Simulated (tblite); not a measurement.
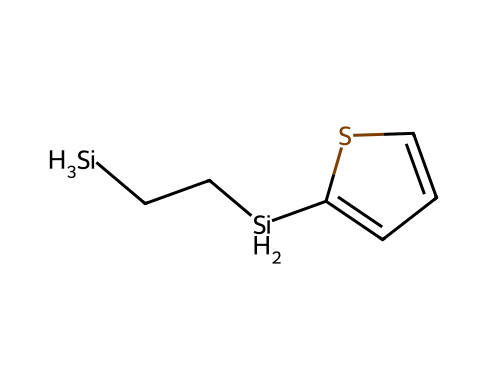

Source: calculation with tblite.

2D structure.

Q: Write the SMILES.

A: [SiH3]CC[SiH2]c1cccs1

Q: Give the formula, hydrogens included.

A: C6H12SSi2.

Q: An optimisation with GFN2-xTB gave a structure of which point group?

A: C1. Other conformers may differ.

The GFN2-xTB harmonic vibrations run behind this (21 atoms in its input) took 2.2 s of wall time on one thread of Arm Neoverse N1, with a peak memory of 0.18 GiB. The host was shared, so the time is rough.
